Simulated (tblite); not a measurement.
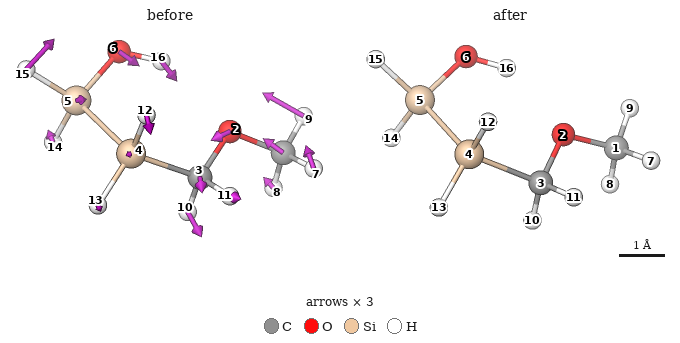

The structure of C₂H₁₀O₂Si₂ before (left) and after (right) a relaxation, at one scale. The purple arrows give the displacements, 3 times their true length.

Style: ball-and-stick. Shown from a free direction.

Computed with GFN2-xTB geometry optimisation, gas phase in tblite. 

Summarise the run.

After 98 geometry steps the energy has fallen by 5.51 kcal/mol. H9 moves most after the best rigid fit: 0.36 Å. By element the largest moves are H 0.36 Å, O 0.20 Å, C 0.19 Å, Si 0.09 Å. Among the contacts that change: C3–Si4 1.873 → 1.920 Å, Si5–O6 1.660 → 1.625 Å, Si4–H12 1.503 → 1.471 Å, O6–H16 0.979 → 0.957 Å. Bond angles that change, for instance: O2–C3–Si4 115.4° → 105.9°, O6–Si5–H15 109.3° → 103.0°, Si5–Si4–H12 110.2° → 116.2°. The run took 0.64 s on 1 thread of Arm Neoverse V1, with other jobs on the host.
